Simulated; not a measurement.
**Run report: TiNH₄Cl₂OF, molecular dynamics (part 1 of 5)**

- system: TiNH₄Cl₂OF
- method: RKS PBE0/def2-SVP

It belongs to a series of runs on one base structure; here: dynamics from the highest image of the converged band. Figures and captions count atoms from 1; the log counts them from 0 in places.

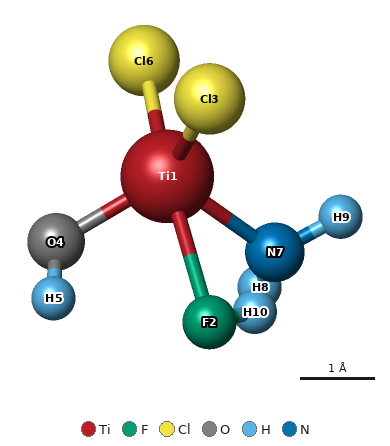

Fig. 1: The structure as given in the input (ball-and-stick view, seen at a tilt; atoms are numbered from 1 in the order of the input). Sticks mark near contacts. Bond lengths as drawn: Cl–Ti 2.19 Å, F–H 1.03 Å, F–Ti 2.37 Å, H–N 1.02 Å, H–O 0.97 Å, N–Ti 1.97 Å and O–Ti 1.75 Å.

### The input
```yaml
crystal:
  periodic: [false, false, false]
  atoms:
    - { symbol: Ti, position_ang: [0.25886, -0.483788, -0.422073] }
    - { symbol: F, position_ang: [0.693984, 0.569924, 1.658468] }
    - { symbol: Cl, position_ang: [1.944397, 0.68782, -1.182869] }
    - { symbol: O, position_ang: [-1.25535, 0.339776, -0.100093] }
    - { symbol: H, position_ang: [-1.230768, 0.98977, 0.620362] }
    - { symbol: Cl, position_ang: [-0.241113, -1.869678, -2.037722] }
    - { symbol: "N", position_ang: [0.73871, -1.723808, 1.02893] }
    - { symbol: H, position_ang: [-0.004921, -2.323941, 1.388167] }
    - { symbol: H, position_ang: [1.56816, -2.299399, 0.877334] }
    - { symbol: H, position_ang: [0.84124, -0.451578, 1.720397] }
basis:
  gaussian: { orbitals: def2-SVP }
hamiltonian:
  xc: pbe0
md:
  timestep: 0.5
  n_steps: 200
  ensemble: nve
  temperature: 300.0
  initial_velocities: maxwell_boltzmann
  seed: 6584
```

Machine: 4 threads of Intel Xeon (Granite Rapids), 32 GiB of memory available, shared host.

Launched with:
```bash
dft run input.yaml --threads 4 --pin off --max-ram 5120MiB --backend cpu --events-out ev --progress --plain --runs-dir out
```

### Log
```
Engine: dft, x86_64-unknown-linux-gnu
Functional definition: PBE0
  parameter a = 0.25
  parameter kappa = 0.804
  parameter beta = 0.06672455060314922
  exchange = (1 - a)*pbe_x(kappa = kappa, mu = beta*pi^2/3) + a*exact_x
  correlation = pbe_c(beta = beta)
1407 factors; integrals over basis functions are off by at most 4.9e-4 eV
mean field evaluation 1: about -54438.3757 eV, gradient 7.8e1 eV
mean field evaluation 2: about -54116.9066 eV, gradient 4.1e2 eV
mean field evaluation 4: about -54447.4659 eV, gradient 3.4e1 eV
mean field evaluation 8: about -54450.0774 eV, gradient 1.1e-1 eV
mean field evaluation 16: about -54450.1248 eV, gradient 1.5e-4 eV
mean field -54450.12483143 eV, -2001.0051799348 hartree, gradient 5.7e-5 eV, S^2 0.000000; 0 other end points of the search recorded, 0 dependent functions left out
the calculation of the forces begins
reference -54450.12491142 eV, -2001.0051828744 hartree; 42, 42 occupied and 87, 87 virtual orbitals, 1407 factors
md step     0: t =     0.00 fs  T =   300.0 K  F+E_penalty+E_count = -54450.12483143 eV  E_kin = 0.310224 eV  conserved = -54449.81460743 eV  (31 SCF iters)
these checks for a lower state are left out or cut short: starts, cluster_reference, orbital_swaps, neighbouring_geometries, increment
1407 factors; integrals over basis functions are off by at most 4.8e-4 eV
mean field -54450.12386587 eV, -2001.0051444511 hartree, gradient 2.7e-5 eV, S^2 0.000000; 0 other end points of the search recorded, 0 dependent functions left out
the calculation of the forces begins
reference -54450.12394589 eV, -2001.0051473919 hartree; 42, 42 occupied and 87, 87 virtual orbitals, 1407 factors
md step     1: t =     0.50 fs  T =   299.1 K  F+E_penalty+E_count = -54450.12386587 eV  E_kin = 0.309296 eV  conserved = -54449.81456959 eV  (37 SCF iters)
[... from here on the SCF iterations and repeated set-up lines of each step are left out, up to the last step ...]
md step     2: t =     1.00 fs  T =   295.8 K  F+E_penalty+E_count = -54450.12038568 eV  E_kin = 0.305865 eV  conserved = -54449.81452027 eV  (38 SCF iters)
md step     3: t =     1.50 fs  T =   290.7 K  F+E_penalty+E_count = -54450.11507594 eV  E_kin = 0.300598 eV  conserved = -54449.81447788 eV  (38 SCF iters)
md step     4: t =     2.00 fs  T =   284.4 K  F+E_penalty+E_count = -54450.10855116 eV  E_kin = 0.294096 eV  conserved = -54449.81445493 eV  (37 SCF iters)
md step     5: t =     2.50 fs  T =   277.3 K  F+E_penalty+E_count = -54450.10116228 eV  E_kin = 0.286709 eV  conserved = -54449.81445279 eV  (37 SCF iters)
md step     6: t =     3.00 fs  T =   269.3 K  F+E_penalty+E_count = -54450.09297251 eV  E_kin = 0.278511 eV  conserved = -54449.81446174 eV  (37 SCF iters)
md step     7: t =     3.50 fs  T =   260.6 K  F+E_penalty+E_count = -54450.08389914 eV  E_kin = 0.269432 eV  conserved = -54449.81446722 eV  (37 SCF iters)
md step     8: t =     4.00 fs  T =   250.9 K  F+E_penalty+E_count = -54450.07392483 eV  E_kin = 0.259467 eV  conserved = -54449.81445830 eV  (37 SCF iters)
md step     9: t =     4.50 fs  T =   240.6 K  F+E_penalty+E_count = -54450.06325585 eV  E_kin = 0.248823 eV  conserved = -54449.81443291 eV  (38 SCF iters)
md step    10: t =     5.00 fs  T =   230.1 K  F+E_penalty+E_count = -54450.05234904 eV  E_kin = 0.237952 eV  conserved = -54449.81439753 eV  (37 SCF iters)
md step    11: t =     5.50 fs  T =   219.9 K  F+E_penalty+E_count = -54450.04180687 eV  E_kin = 0.227443 eV  conserved = -54449.81436364 eV  (37 SCF iters)
md step    12: t =     6.00 fs  T =   210.7 K  F+E_penalty+E_count = -54450.03219637 eV  E_kin = 0.217854 eV  conserved = -54449.81434252 eV  (38 SCF iters)
md step    13: t =     6.50 fs  T =   202.6 K  F+E_penalty+E_count = -54450.02387040 eV  E_kin = 0.209529 eV  conserved = -54449.81434128 eV  (38 SCF iters)
md step    14: t =     7.00 fs  T =   195.8 K  F+E_penalty+E_count = -54450.01685558 eV  E_kin = 0.202495 eV  conserved = -54449.81436035 eV  (37 SCF iters)
md step    15: t =     7.50 fs  T =   190.0 K  F+E_penalty+E_count = -54450.01084537 eV  E_kin = 0.196452 eV  conserved = -54449.81439380 eV  (30 SCF iters)
md step    16: t =     8.00 fs  T =   184.6 K  F+E_penalty+E_count = -54450.00530071 eV  E_kin = 0.190871 eV  conserved = -54449.81443015 eV  (30 SCF iters)
md step    17: t =     8.50 fs  T =   179.1 K  F+E_penalty+E_count = -54449.99963450 eV  E_kin = 0.185179 eV  conserved = -54449.81445595 eV  (33 SCF iters)
md step    18: t =     9.00 fs  T =   173.1 K  F+E_penalty+E_count = -54449.99342456 eV  E_kin = 0.178964 eV  conserved = -54449.81446068 eV  (29 SCF iters)
md step    19: t =     9.50 fs  T =   166.5 K  F+E_penalty+E_count = -54449.98658065 eV  E_kin = 0.172140 eV  conserved = -54449.81444108 eV  (29 SCF iters)
md step    20: t =    10.00 fs  T =   159.6 K  F+E_penalty+E_count = -54449.97939448 eV  E_kin = 0.164991 eV  conserved = -54449.81440385 eV  (29 SCF iters)
md step    21: t =    10.50 fs  T =   152.9 K  F+E_penalty+E_count = -54449.97243423 eV  E_kin = 0.158070 eV  conserved = -54449.81436396 eV  (29 SCF iters)
md step    22: t =    11.00 fs  T =   147.0 K  F+E_penalty+E_count = -54449.96631141 eV  E_kin = 0.151973 eV  conserved = -54449.81433839 eV  (29 SCF iters)
md step    23: t =    11.50 fs  T =   142.2 K  F+E_penalty+E_count = -54449.96141764 eV  E_kin = 0.147079 eV  conserved = -54449.81433840 eV  (29 SCF iters)
md step    24: t =    12.00 fs  T =   138.7 K  F+E_penalty+E_count = -54449.95775448 eV  E_kin = 0.143392 eV  conserved = -54449.81436265 eV  (29 SCF iters)
md step    25: t =    12.50 fs  T =   135.9 K  F+E_penalty+E_count = -54449.95494606 eV  E_kin = 0.140547 eV  conserved = -54449.81439926 eV  (29 SCF iters)
md step    26: t =    13.00 fs  T =   133.4 K  F+E_penalty+E_count = -54449.95242212 eV  E_kin = 0.137991 eV  conserved = -54449.81443118 eV  (29 SCF iters)
md step    27: t =    13.50 fs  T =   130.8 K  F+E_penalty+E_count = -54449.94968091 eV  E_kin = 0.135236 eV  conserved = -54449.81444464 eV  (29 SCF iters)
md step    28: t =    14.00 fs  T =   127.7 K  F+E_penalty+E_count = -54449.94650551 eV  E_kin = 0.132071 eV  conserved = -54449.81443428 eV  (29 SCF iters)
md step    29: t =    14.50 fs  T =   124.4 K  F+E_penalty+E_count = -54449.94304775 eV  E_kin = 0.128643 eV  conserved = -54449.81440461 eV  (29 SCF iters)
md step    30: t =    15.00 fs  T =   121.3 K  F+E_penalty+E_count = -54449.93976049 eV  E_kin = 0.125393 eV  conserved = -54449.81436726 eV  (29 SCF iters)
md step    31: t =    15.50 fs  T =   118.8 K  F+E_penalty+E_count = -54449.93722081 eV  E_kin = 0.122885 eV  conserved = -54449.81433557 eV  (30 SCF iters)
md step    32: t =    16.00 fs  T =   117.6 K  F+E_penalty+E_count = -54449.93591993 eV  E_kin = 0.121600 eV  conserved = -54449.81432034 eV  (29 SCF iters)
md step    33: t =    16.50 fs  T =   117.8 K  F+E_penalty+E_count = -54449.93609147 eV  E_kin = 0.121765 eV  conserved = -54449.81432669 eV  (29 SCF iters)
md step    34: t =    17.00 fs  T =   119.2 K  F+E_penalty+E_count = -54449.93763050 eV  E_kin = 0.123278 eV  conserved = -54449.81435238 eV  (29 SCF iters)
md step    35: t =    17.50 fs  T =   121.6 K  F+E_penalty+E_count = -54449.94012708 eV  E_kin = 0.125738 eV  conserved = -54449.81438859 eV  (29 SCF iters)
md step    36: t =    18.00 fs  T =   124.3 K  F+E_penalty+E_count = -54449.94300358 eV  E_kin = 0.128581 eV  conserved = -54449.81442268 eV  (30 SCF iters)
md step    37: t =    18.50 fs  T =   126.9 K  F+E_penalty+E_count = -54449.94571231 eV  E_kin = 0.131270 eV  conserved = -54449.81444226 eV  (30 SCF iters)
md step    38: t =    19.00 fs  T =   129.1 K  F+E_penalty+E_count = -54449.94792552 eV  E_kin = 0.133485 eV  conserved = -54449.81444090 eV  (30 SCF iters)
md step    39: t =    19.50 fs  T =   130.8 K  F+E_penalty+E_count = -54449.94963791 eV  E_kin = 0.135217 eV  conserved = -54449.81442074 eV  (30 SCF iters)
md step    40: t =    20.00 fs  T =   132.2 K  F+E_penalty+E_count = -54449.95113159 eV  E_kin = 0.136738 eV  conserved = -54449.81439317 eV  (32 SCF iters)
md step    41: t =    20.50 fs  T =   133.9 K  F+E_penalty+E_count = -54449.95280415 eV  E_kin = 0.138431 eV  conserved = -54449.81437355 eV  (30 SCF iters)
md step    42: t =    21.00 fs  T =   135.9 K  F+E_penalty+E_count = -54449.95493657 eV  E_kin = 0.140563 eV  conserved = -54449.81437387 eV  (29 SCF iters)
md step    43: t =    21.50 fs  T =   138.4 K  F+E_penalty+E_count = -54449.95751614 eV  E_kin = 0.143120 eV  conserved = -54449.81439602 eV  (29 SCF iters)
md step    44: t =    22.00 fs  T =   141.0 K  F+E_penalty+E_count = -54449.96021226 eV  E_kin = 0.145782 eV  conserved = -54449.81443050 eV  (30 SCF iters)
md step    45: t =    22.50 fs  T =   143.2 K  F+E_penalty+E_count = -54449.96252104 eV  E_kin = 0.148059 eV  conserved = -54449.81446170 eV  (30 SCF iters)
md step    46: t =    23.00 fs  T =   144.6 K  F+E_penalty+E_count = -54449.96400211 eV  E_kin = 0.149526 eV  conserved = -54449.81447585 eV  (30 SCF iters)
md step    47: t =    23.50 fs  T =   145.1 K  F+E_penalty+E_count = -54449.96448702 eV  E_kin = 0.150020 eV  conserved = -54449.81446717 eV  (30 SCF iters)
md step    48: t =    24.00 fs  T =   144.8 K  F+E_penalty+E_count = -54449.96416377 eV  E_kin = 0.149724 eV  conserved = -54449.81443974 eV  (30 SCF iters)
md step    49: t =    24.50 fs  T =   144.2 K  F+E_penalty+E_count = -54449.96350905 eV  E_kin = 0.149104 eV  conserved = -54449.81440477 eV  (30 SCF iters)
md step    50: t =    25.00 fs  T =   143.8 K  F+E_penalty+E_count = -54449.96310857 eV  E_kin = 0.148733 eV  conserved = -54449.81437570 eV  (30 SCF iters)
md step    51: t =    25.50 fs  T =   144.2 K  F+E_penalty+E_count = -54449.96344141 eV  E_kin = 0.149078 eV  conserved = -54449.81436352 eV  (31 SCF iters)
md step    52: t =    26.00 fs  T =   145.4 K  F+E_penalty+E_count = -54449.96470495 eV  E_kin = 0.150332 eV  conserved = -54449.81437306 eV  (30 SCF iters)
md step    53: t =    26.50 fs  T =   147.3 K  F+E_penalty+E_count = -54449.96673691 eV  E_kin = 0.152335 eV  conserved = -54449.81440176 eV  (30 SCF iters)
md step    54: t =    27.00 fs  T =   149.5 K  F+E_penalty+E_count = -54449.96905703 eV  E_kin = 0.154617 eV  conserved = -54449.81444010 eV  (30 SCF iters)
md step    55: t =    27.50 fs  T =   151.4 K  F+E_penalty+E_count = -54449.97101842 eV  E_kin = 0.156544 eV  conserved = -54449.81447473 eV  (30 SCF iters)
md step    56: t =    28.00 fs  T =   152.3 K  F+E_penalty+E_count = -54449.97202215 eV  E_kin = 0.157529 eV  conserved = -54449.81449273 eV  (38 SCF iters)
md step    57: t =    28.50 fs  T =   152.1 K  F+E_penalty+E_count = -54449.97172267 eV  E_kin = 0.157236 eV  conserved = -54449.81448715 eV  (38 SCF iters)
md step    58: t =    29.00 fs  T =   150.5 K  F+E_penalty+E_count = -54449.97014029 eV  E_kin = 0.155679 eV  conserved = -54449.81446102 eV  (38 SCF iters)
md step    59: t =    29.50 fs  T =   148.1 K  F+E_penalty+E_count = -54449.96762021 eV  E_kin = 0.153193 eV  conserved = -54449.81442697 eV  (37 SCF iters)
md step    60: t =    30.00 fs  T =   145.3 K  F+E_penalty+E_count = -54449.96464269 eV  E_kin = 0.150241 eV  conserved = -54449.81440204 eV  (37 SCF iters)
md step    61: t =    30.50 fs  T =   142.3 K  F+E_penalty+E_count = -54449.96156684 eV  E_kin = 0.147168 eV  conserved = -54449.81439881 eV  (32 SCF iters)
md step    62: t =    31.00 fs  T =   139.3 K  F+E_penalty+E_count = -54449.95844154 eV  E_kin = 0.144023 eV  conserved = -54449.81441813 eV  (30 SCF iters)
md step    63: t =    31.50 fs  T =   135.9 K  F+E_penalty+E_count = -54449.95499117 eV  E_kin = 0.140543 eV  conserved = -54449.81444837 eV  (29 SCF iters)
md step    64: t =    32.00 fs  T =   131.8 K  F+E_penalty+E_count = -54449.95078777 eV  E_kin = 0.136316 eV  conserved = -54449.81447176 eV  (29 SCF iters)
md step    65: t =    32.50 fs  T =   126.7 K  F+E_penalty+E_count = -54449.94551597 eV  E_kin = 0.131042 eV  conserved = -54449.81447382 eV  (29 SCF iters)
md step    66: t =    33.00 fs  T =   120.6 K  F+E_penalty+E_count = -54449.93919057 eV  E_kin = 0.124741 eV  conserved = -54449.81444997 eV  (29 SCF iters)
md step    67: t =    33.50 fs  T =   113.9 K  F+E_penalty+E_count = -54449.93222343 eV  E_kin = 0.117817 eV  conserved = -54449.81440677 eV  (29 SCF iters)
md step    68: t =    34.00 fs  T =   107.3 K  F+E_penalty+E_count = -54449.92531956 eV  E_kin = 0.110961 eV  conserved = -54449.81435840 eV  (29 SCF iters)
md step    69: t =    34.50 fs  T =   101.5 K  F+E_penalty+E_count = -54449.91925676 eV  E_kin = 0.104936 eV  conserved = -54449.81432038 eV  (29 SCF iters)
md step    70: t =    35.00 fs  T =    97.0 K  F+E_penalty+E_count = -54449.91464220 eV  E_kin = 0.100338 eV  conserved = -54449.81430416 eV  (29 SCF iters)
md step    71: t =    35.50 fs  T =    94.2 K  F+E_penalty+E_count = -54449.91173336 eV  E_kin = 0.097420 eV  conserved = -54449.81431357 eV  (29 SCF iters)
md step    72: t =    36.00 fs  T =    92.9 K  F+E_penalty+E_count = -54449.91038122 eV  E_kin = 0.096038 eV  conserved = -54449.81434324 eV  (29 SCF iters)
md step    73: t =    36.50 fs  T =    92.6 K  F+E_penalty+E_count = -54449.91011554 eV  E_kin = 0.095735 eV  conserved = -54449.81438069 eV  (29 SCF iters)
md step    74: t =    37.00 fs  T =    92.8 K  F+E_penalty+E_count = -54449.91034545 eV  E_kin = 0.095935 eV  conserved = -54449.81441002 eV  (30 SCF iters)
md step    75: t =    37.50 fs  T =    93.0 K  F+E_penalty+E_count = -54449.91061071 eV  E_kin = 0.096193 eV  conserved = -54449.81441789 eV  (30 SCF iters)
md step    76: t =    38.00 fs  T =    93.2 K  F+E_penalty+E_count = -54449.91078798 eV  E_kin = 0.096388 eV  conserved = -54449.81440006 eV  (30 SCF iters)
md step    77: t =    38.50 fs  T =    93.6 K  F+E_penalty+E_count = -54449.91115440 eV  E_kin = 0.096790 eV  conserved = -54449.81436455 eV  (29 SCF iters)
md step    78: t =    39.00 fs  T =    94.7 K  F+E_penalty+E_count = -54449.91225821 eV  E_kin = 0.097928 eV  conserved = -54449.81432984 eV  (29 SCF iters)
md step    79: t =    39.50 fs  T =    97.0 K  F+E_penalty+E_count = -54449.91463275 eV  E_kin = 0.100317 eV  conserved = -54449.81431609 eV  (29 SCF iters)
md step    80: t =    40.00 fs  T =   100.7 K  F+E_penalty+E_count = -54449.91848582 eV  E_kin = 0.104151 eV  conserved = -54449.81433433 eV  (29 SCF iters)
md step    81: t =    40.50 fs  T =   105.6 K  F+E_penalty+E_count = -54449.92352968 eV  E_kin = 0.109149 eV  conserved = -54449.81438053 eV  (29 SCF iters)
md step    82: t =    41.00 fs  T =   110.8 K  F+E_penalty+E_count = -54449.92904840 eV  E_kin = 0.114612 eV  conserved = -54449.81443638 eV  (29 SCF iters)
md step    83: t =    41.50 fs  T =   115.7 K  F+E_penalty+E_count = -54449.93417450 eV  E_kin = 0.119694 eV  conserved = -54449.81448040 eV  (32 SCF iters)
md step    84: t =    42.00 fs  T =   119.7 K  F+E_penalty+E_count = -54449.93822528 eV  E_kin = 0.123728 eV  conserved = -54449.81449724 eV  (29 SCF iters)
md step    85: t =    42.50 fs  T =   122.3 K  F+E_penalty+E_count = -54449.94094080 eV  E_kin = 0.126457 eV  conserved = -54449.81448428 eV  (29 SCF iters)
md step    86: t =    43.00 fs  T =   123.9 K  F+E_penalty+E_count = -54449.94252821 eV  E_kin = 0.128078 eV  conserved = -54449.81445047 eV  (29 SCF iters)
md step    87: t =    43.50 fs  T =   124.9 K  F+E_penalty+E_count = -54449.94352334 eV  E_kin = 0.129112 eV  conserved = -54449.81441135 eV  (30 SCF iters)
md step    88: t =    44.00 fs  T =   125.9 K  F+E_penalty+E_count = -54449.94454977 eV  E_kin = 0.130168 eV  conserved = -54449.81438185 eV  (30 SCF iters)
md step    89: t =    44.50 fs  T =   127.4 K  F+E_penalty+E_count = -54449.94608093 eV  E_kin = 0.131709 eV  conserved = -54449.81437147 eV  (30 SCF iters)
md step    90: t =    45.00 fs  T =   129.5 K  F+E_penalty+E_count = -54449.94828774 eV  E_kin = 0.133907 eV  conserved = -54449.81438122 eV  (31 SCF iters)
md step    91: t =    45.50 fs  T =   132.1 K  F+E_penalty+E_count = -54449.95101927 eV  E_kin = 0.136616 eV  conserved = -54449.81440370 eV  (30 SCF iters)
md step    92: t =    46.00 fs  T =   134.9 K  F+E_penalty+E_count = -54449.95391804 eV  E_kin = 0.139492 eV  conserved = -54449.81442608 eV  (30 SCF iters)
md step    93: t =    46.50 fs  T =   137.5 K  F+E_penalty+E_count = -54449.95662628 eV  E_kin = 0.142193 eV  conserved = -54449.81443359 eV  (38 SCF iters)
md step    94: t =    47.00 fs  T =   139.8 K  F+E_penalty+E_count = -54449.95900971 eV  E_kin = 0.144592 eV  conserved = -54449.81441762 eV  (38 SCF iters)
md step    95: t =    47.50 fs  T =   142.1 K  F+E_penalty+E_count = -54449.96129370 eV  E_kin = 0.146914 eV  conserved = -54449.81437958 eV  (38 SCF iters)
md step    96: t =    48.00 fs  T =   144.8 K  F+E_penalty+E_count = -54449.96403749 eV  E_kin = 0.149704 eV  conserved = -54449.81433359 eV  (38 SCF iters)
md step    97: t =    48.50 fs  T =   148.6 K  F+E_penalty+E_count = -54449.96792578 eV  E_kin = 0.153626 eV  conserved = -54449.81430017 eV  (38 SCF iters)
md step    98: t =    49.00 fs  T =   153.9 K  F+E_penalty+E_count = -54449.97346137 eV  E_kin = 0.159165 eV  conserved = -54449.81429624 eV  (39 SCF iters)
md step    99: t =    49.50 fs  T =   160.9 K  F+E_penalty+E_count = -54449.98070947 eV  E_kin = 0.166383 eV  conserved = -54449.81432647 eV  (39 SCF iters)
md step   100: t =    50.00 fs  T =   169.1 K  F+E_penalty+E_count = -54449.98923073 eV  E_kin = 0.174851 eV  conserved = -54449.81437988 eV  (39 SCF iters)
md step   101: t =    50.50 fs  T =   177.8 K  F+E_penalty+E_count = -54449.99824570 eV  E_kin = 0.183809 eV  conserved = -54449.81443662 eV  (38 SCF iters)
md step   102: t =    51.00 fs  T =   186.1 K  F+E_penalty+E_count = -54450.00694011 eV  E_kin = 0.192463 eV  conserved = -54449.81447728 eV  (32 SCF iters)
md step   103: t =    51.50 fs  T =   193.7 K  F+E_penalty+E_count = -54450.01475954 eV  E_kin = 0.200268 eV  conserved = -54449.81449162 eV  (38 SCF iters)
md step   104: t =    52.00 fs  T =   200.3 K  F+E_penalty+E_count = -54450.02156193 eV  E_kin = 0.207080 eV  conserved = -54449.81448167 eV  (38 SCF iters)
md step   105: t =    52.50 fs  T =   206.1 K  F+E_penalty+E_count = -54450.02758329 eV  E_kin = 0.213125 eV  conserved = -54449.81445861 eV  (38 SCF iters)
md step   106: t =    53.00 fs  T =   211.6 K  F+E_penalty+E_count = -54450.03325864 eV  E_kin = 0.218822 eV  conserved = -54449.81443713 eV  (38 SCF iters)
md step   107: t =    53.50 fs  T =   217.2 K  F+E_penalty+E_count = -54450.03898676 eV  E_kin = 0.224557 eV  conserved = -54449.81442965 eV  (39 SCF iters)
md step   108: t =    54.00 fs  T =   222.9 K  F+E_penalty+E_count = -54450.04493015 eV  E_kin = 0.230488 eV  conserved = -54449.81444215 eV  (38 SCF iters)
md step   109: t =    54.50 fs  T =   228.7 K  F+E_penalty+E_count = -54450.05091798 eV  E_kin = 0.236446 eV  conserved = -54449.81447222 eV  (38 SCF iters)
md step   110: t =    55.00 fs  T =   234.0 K  F+E_penalty+E_count = -54450.05648339 eV  E_kin = 0.241974 eV  conserved = -54449.81450970 eV  (38 SCF iters)
md step   111: t =    55.50 fs  T =   238.4 K  F+E_penalty+E_count = -54450.06102605 eV  E_kin = 0.246487 eV  conserved = -54449.81453942 eV  (38 SCF iters)
```

The PBE0/def2-SVP dynamics run behind this (10 atoms in its input) took 5.7 min on 4 threads of Intel Xeon 6975P-C (Granite Rapids). The machine was shared with other jobs. The program was a development build.
